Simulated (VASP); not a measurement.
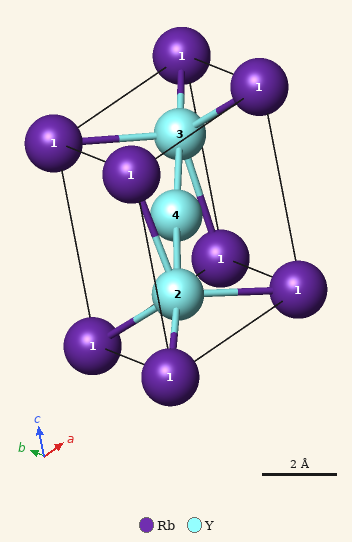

Fig. 1: The input geometry (ball-and-stick view of the cell of the calculation, seen slightly off an axis; atoms are numbered from 1 in the order of the input).

**RbY3: efg calculation (part 1 of 2)**

- system: RbY3 (4 atoms in the cell)
- method: Kohn-Sham DFT of a periodic cell, PBE, VASP PAW PBE potentials, minimal, no spin polarisation (VASP 6.6.1)

The structure was built on a prototype by a generator; it need not be a known phase.

**INCAR**
```
ALGO = Fast ; EDIFF = 1E-8
ENCUT = 500 ; GGA = PE
ISIF = 2 ; ISMEAR = 0
LASPH = T ; LCHARG = F
LEFG = T ; LREAL = F
LWAVE = F ; NELM = 60
PREC = Accurate ; SIGMA = 0.05
```

**KPOINTS**
```
k-points
0
Gamma
  4 4 4
```

**POSCAR**
```
RbY3
1.0
    0.0000000000      4.2159900000      4.2159900000
    4.2159900000      0.0000000000      4.2159900000
    4.2159900000      4.2159900000      0.0000000000
Rb Y
1 3
Direct
   -0.0172710000      0.0072660000      0.0003630000
    0.2532780000      0.2258180000      0.2584910000
    0.7354330000      0.7425540000      0.7615940000
    0.4938050000      0.5231840000      0.4983540000
```

Run as:
```bash
cat potpaw_PBE.64/Rb_pv/POTCAR potpaw_PBE.64/Y_sv/POTCAR > POTCAR
mpirun -np 1 vasp_std > vasp.out
```

**OSZICAR**
```
N       E                     dE             d eps       ncg     rms          rms(c)
DAV:   1     0.199558447051E+03    0.19956E+03   -0.19298E+04  1728   0.149E+03
DAV:   2     0.266464275319E+00   -0.19929E+03   -0.19793E+03  2000   0.341E+02
DAV:   3    -0.173689734125E+02   -0.17635E+02   -0.17574E+02  3328   0.571E+01
DAV:   4    -0.183491358008E+02   -0.98016E+00   -0.97674E+00  2456   0.139E+01
DAV:   5    -0.183815794597E+02   -0.32444E-01   -0.32372E-01  2648   0.215E+00    0.307E+01
RMM:   6    -0.177100205789E+02    0.67156E+00   -0.95045E-01  1942   0.465E+00    0.198E+01
RMM:   7    -0.176827524186E+02    0.27268E-01   -0.28547E+00  2514   0.745E+00    0.262E+00
RMM:   8    -0.176161762579E+02    0.66576E-01   -0.47562E-01  1987   0.337E+00    0.108E+00
RMM:   9    -0.176146663506E+02    0.15099E-02   -0.61130E-02  2433   0.117E+00    0.870E-01
RMM:  10    -0.176153484556E+02   -0.68210E-03   -0.16519E-02  2973   0.491E-01    0.473E-01
RMM:  11    -0.176155973449E+02   -0.24889E-03   -0.14998E-02  2555   0.560E-01    0.273E-01
RMM:  12    -0.176153874818E+02    0.20986E-03   -0.41923E-03  2660   0.269E-01    0.206E-01
RMM:  13    -0.176158234519E+02   -0.43597E-03   -0.43959E-03  2898   0.179E-01    0.116E-01
RMM:  14    -0.176156836147E+02    0.13984E-03   -0.17018E-03  2651   0.166E-01    0.253E-02
RMM:  15    -0.176157744365E+02   -0.90822E-04   -0.93295E-04  3162   0.935E-02    0.316E-02
RMM:  16    -0.176158031472E+02   -0.28711E-04   -0.34156E-04  3289   0.491E-02    0.199E-02
RMM:  17    -0.176158176516E+02   -0.14504E-04   -0.25328E-04  3001   0.373E-02    0.105E-02
RMM:  18    -0.176158326563E+02   -0.15005E-04   -0.16204E-04  3212   0.270E-02    0.759E-03
RMM:  19    -0.176158437320E+02   -0.11076E-04   -0.11056E-04  3250   0.203E-02    0.642E-03
RMM:  20    -0.176158501939E+02   -0.64619E-05   -0.68724E-05  3131   0.143E-02    0.874E-03
RMM:  21    -0.176158540207E+02   -0.38268E-05   -0.49606E-05  3031   0.111E-02    0.732E-03
RMM:  22    -0.176158569159E+02   -0.28952E-05   -0.32427E-05  3019   0.934E-03    0.924E-03
RMM:  23    -0.176158594823E+02   -0.25664E-05   -0.26467E-05  2942   0.700E-03    0.417E-03
RMM:  24    -0.176158611658E+02   -0.16836E-05   -0.17810E-05  2608   0.542E-03    0.291E-03
RMM:  25    -0.176158626394E+02   -0.14736E-05   -0.14881E-05  2454   0.454E-03    0.303E-03
RMM:  26    -0.176158633344E+02   -0.69497E-06   -0.10534E-05  2850   0.547E-03    0.183E-03
RMM:  27    -0.176158641778E+02   -0.84342E-06   -0.90435E-06  2345   0.406E-03    0.176E-03
RMM:  28    -0.176158647353E+02   -0.55753E-06   -0.59216E-06  2131   0.352E-03    0.129E-03
RMM:  29    -0.176158652316E+02   -0.49624E-06   -0.52223E-06  1736   0.284E-03    0.164E-03
RMM:  30    -0.176158655610E+02   -0.32939E-06   -0.34899E-06  1744   0.250E-03    0.194E-03
RMM:  31    -0.176158658570E+02   -0.29606E-06   -0.30993E-06  1542   0.223E-03    0.218E-03
RMM:  32    -0.176158660606E+02   -0.20353E-06   -0.21343E-06  1736   0.211E-03    0.246E-03
RMM:  33    -0.176158662375E+02   -0.17698E-06   -0.18526E-06  1316   0.188E-03    0.270E-03
RMM:  34    -0.176158663606E+02   -0.12303E-06   -0.13250E-06  1377   0.178E-03    0.286E-03
RMM:  35    -0.176158664602E+02   -0.99589E-07   -0.10979E-06  1145   0.161E-03    0.304E-03
RMM:  36    -0.176158665350E+02   -0.74886E-07   -0.82424E-07  1261   0.164E-03    0.314E-03
RMM:  37    -0.176158666012E+02   -0.66152E-07   -0.70759E-07  1155   0.152E-03    0.325E-03
RMM:  38    -0.176158666449E+02   -0.43687E-07   -0.50145E-07  1181   0.145E-03    0.331E-03
RMM:  39    -0.176158666802E+02   -0.35263E-07   -0.42427E-07  1111   0.140E-03    0.338E-03
RMM:  40    -0.176158667105E+02   -0.30369E-07   -0.34805E-07  1179   0.139E-03    0.347E-03
RMM:  41    -0.176158667320E+02   -0.21431E-07   -0.24119E-07  1055   0.130E-03    0.353E-03
RMM:  42    -0.176158667493E+02   -0.17305E-07   -0.25771E-07  1232   0.137E-03    0.351E-03
RMM:  43    -0.176158667521E+02   -0.28476E-08   -0.15328E-07  1372   0.129E-03    0.349E-03
RMM:  44    -0.176158667365E+02    0.15560E-07   -0.15468E-07  1450   0.134E-03    0.325E-03
RMM:  45    -0.176158666938E+02    0.42793E-07   -0.15705E-07  1738   0.155E-03    0.244E-03
RMM:  46    -0.176158666691E+02    0.24665E-07   -0.17983E-07  1724   0.150E-03    0.186E-03
RMM:  47    -0.176158666648E+02    0.42573E-08   -0.76198E-08  1209   0.122E-03
   1 F= -.17615867E+02 E0= -.17612630E+02  d E =-.647238E-02
```

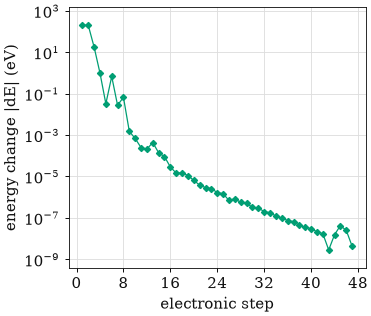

Fig. 2: Convergence of the self-consistent field: energy change |dE| against the electronic step. It takes 47 electronic steps. The density is held fixed in the first few steps, and dE rises again when its update begins.

**Parts of OUTCAR**
```
EDIFF = 1E-8
   ENCUT = 500
   GGA = PE
   ISIF = 2
   ISMEAR = 0
   LASPH = T
   LREAL = F
   NELM = 60
   PREC = Accurate

 ion  position               nearest neighbor table
   1  0.983  0.007  0.000-   2 3.55   3 3.58   2 3.62   2 3.64   3 3.66   3 3.67   3 3.71   2 3.80
                             4 4.10   4 4.16   4 4.18   4 4.26   4 4.28   4 4.33
   2  0.253  0.226  0.258-   4 3.42   1 3.55   1 3.62   1 3.64   4 3.70   4 3.71   4 3.79   1 3.80
                             3 4.13   3 4.15   3 4.21   3 4.22   3 4.28   3 4.30
   3  0.735  0.743  0.762-   4 3.53   1 3.58   4 3.59   1 3.66   1 3.67   4 3.70   1 3.71   4 3.80
                             2 4.13   2 4.15   2 4.21   2 4.22   2 4.28   2 4.30
   4  0.494  0.523  0.498-   2 3.42   3 3.53   3 3.59   3 3.70   2 3.70   2 3.71   2 3.79   3 3.80
                             1 4.10   1 4.16   1 4.18   1 4.26   1 4.28   1 4.33

  LATTYP: Found a face centered cubic cell.
 ALAT       =     8.4319800000

  Lattice vectors:

 A1 = (   0.0000000000,   4.2159900000,   4.2159900000)
 A2 = (   4.2159900000,   0.0000000000,   4.2159900000)
 A3 = (   4.2159900000,   4.2159900000,   0.0000000000)

Analysis of symmetry for initial positions (statically):
=====================================================================
 Subroutine PRICEL returns:
 Original cell was already a primitive cell.

 Routine SETGRP: Setting up the symmetry group for a
 face centered cubic supercell.

 Subroutine GETGRP returns: Found  1 space group operations
 (whereof  1 operations were pure point group operations)
 out of a pool of 48 trial point group operations.

The static configuration has the point symmetry C_1 .

Analysis of symmetry for dynamics (positions and initial velocities):
=====================================================================
 Subroutine PRICEL returns:
 Original cell was already a primitive cell.

 Routine SETGRP: Setting up the symmetry group for a
 face centered cubic supercell.

 Subroutine GETGRP returns: Found  1 space group operations
 (whereof  1 operations were pure point group operations)
 out of a pool of 48 trial point group operations.

The dynamic configuration has the point symmetry C_1 .

 Subroutine INISYM returns: Found  1 space group operations
 (whereof  1 operations are pure point group operations),
 and found     1 'primitive' translations

----------------------------------------------------------------------------------------

                                     Primitive cell

  volume of cell :     149.8748

  direct lattice vectors                    reciprocal lattice vectors
     0.000000000  4.215990000  4.215990000    -0.118596107  0.118596107  0.118596107
     4.215990000  0.000000000  4.215990000     0.118596107 -0.118596107  0.118596107
     4.215990000  4.215990000  0.000000000     0.118596107  0.118596107 -0.118596107

  length of vectors
     5.962310237  5.962310237  5.962310237     0.205414482  0.205414482  0.205414482

  position of ions in fractional coordinates (direct lattice)
     0.982729000  0.007266000  0.000363000
     0.253278000  0.225818000  0.258491000
     0.735433000  0.742554000  0.761594000
     0.493805000  0.523184000  0.498354000

  ion indices of the primitive-cell ions
   primitive index   ion index
                 1           1
                 2           2
                 3           3
                 4           4

----------------------------------------------------------------------------------------

 KPOINTS: k-points

Automatic generation of k-mesh.
 Grid dimensions read from file:
 generate k-points for:    4    4    4

 Generating k-lattice:

  Cartesian coordinates                     Fractional coordinates (reciprocal lattice)
    -0.029649027  0.029649027  0.029649027     0.250000000  0.000000000  0.000000000
     0.029649027 -0.029649027  0.029649027     0.000000000  0.250000000  0.000000000
     0.029649027  0.029649027 -0.029649027     0.000000000  0.000000000  0.250000000

  Length of vectors
     0.051353621  0.051353621  0.051353621

  Shift w.r.t. Gamma in fractional coordinates (k-lattice)
     0.000000000  0.000000000  0.000000000

 Subroutine IBZKPT returns following result:
 ===========================================

 Found     36 irreducible k-points:

 Following reciprocal coordinates:
            Coordinates               Weight
  0.000000  0.000000  0.000000      1.000000
  0.250000  0.000000  0.000000      2.000000
  0.000000  0.250000  0.000000      2.000000
  0.000000  0.000000  0.250000      2.000000
  0.250000  0.250000  0.250000      2.000000
  0.500000  0.000000  0.000000      1.000000
  0.000000  0.500000  0.000000      1.000000
  0.000000  0.000000  0.500000      1.000000
  0.500000  0.500000  0.500000      1.000000
  0.250000  0.250000  0.000000      2.000000
  0.000000  0.250000  0.250000      2.000000
  0.250000  0.000000  0.250000      2.000000
  0.500000  0.250000  0.000000      2.000000
  0.000000  0.500000  0.250000      2.000000
  0.250000  0.000000  0.500000      2.000000
  0.250000  0.250000 -0.250000      2.000000
  0.500000  0.250000  0.500000      2.000000
  0.250000  0.500000  0.000000      2.000000
  0.250000 -0.250000 -0.250000      2.000000
  0.500000  0.500000  0.250000      2.000000
  0.000000  0.250000  0.500000      2.000000
 -0.250000  0.250000 -0.250000      2.000000
  0.250000  0.500000  0.500000      2.000000
  0.500000  0.000000  0.250000      2.000000
 [... further k-points ...]
```

Run time: the VASP run behind this (4 atoms in its input) took 7.3 min of wall time on one MPI rank of AMD EPYC 9R45 (Zen 5). The host was shared, so the time is rough.
